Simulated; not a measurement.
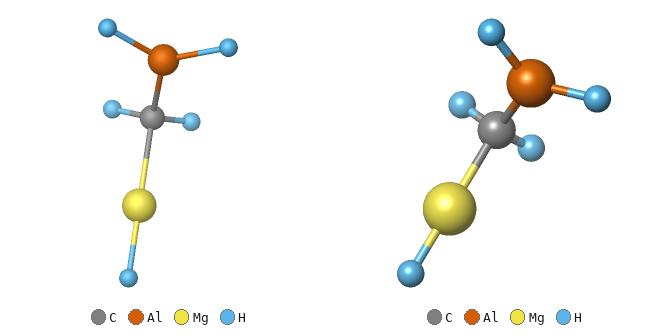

Both panels show the same species.

Computed geometry: PBE0-D4/def2-TZVP optimisation. No frequency run is at hand to confirm it as a minimum.

### Give the formula.

CH5AlMg, 8 atoms: 1 carbon, 5 hydrogen, 1 aluminium and 1 magnesium.

### How many sets of symmetry-equivalent atoms are there?

6: 1 C, 1 Al, 1 Mg, 2 H, 2 H, 1 H.

### Give the symmetry (Schoenflies symbol).

Cs.

The PBE0-D4/def2-TZVP run behind this (8 atoms in its input) needed 14 s on 2 threads of Arm Neoverse V1. The host was shared with other jobs. The program was a development build.
